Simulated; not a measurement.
# Into the barrier: NbN/AlN/NbN

The density of states of NbN/AlN/NbN, layer by layer along the current (PBE). Dotted lines bound the barrier, the dashed one is the Fermi level; the scale's end colour stands for higher values too. The parts are NbN rock salt (111), AlN wurtzite (0001) and NbN rock salt (111). The stack stands between vacuum, so its outermost layers are free surfaces.

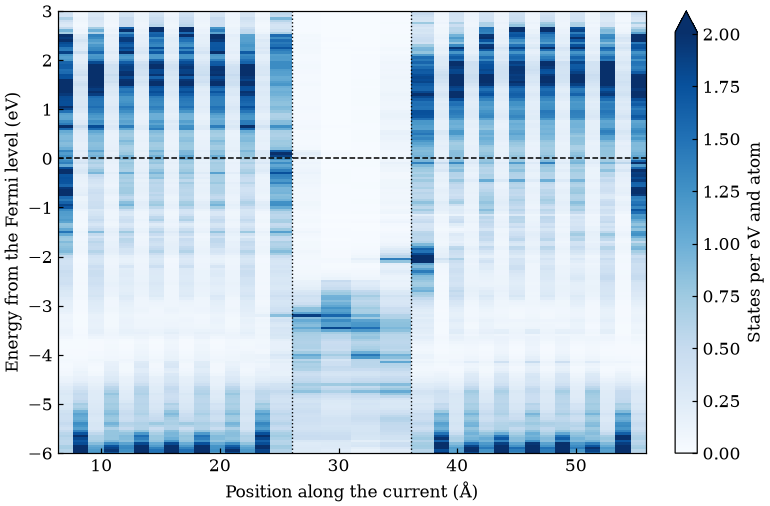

Within 0.15 eV of the Fermi level the layers inside the left electrode have 0.16 to 0.28 (N) and about 0.82 (Nb) states per eV and atom and those inside the right one 0.17 to 0.30 (N) and about 0.85 (Nb); the barrier's first layer has 0.13 (Al/N), its last one 0.094 (Al/N), and those between them about 0.021. Only some of the empty bands were computed, so the map stops below the last of them and may lack states near its top.

Run time: 3 min on 4 threads of Arm Neoverse V1, shared host (SCF, transmission and DOS, PBE, Nb8Al2N9, 38 atoms, k-mesh 12×12×1, cutoff 420 eV).
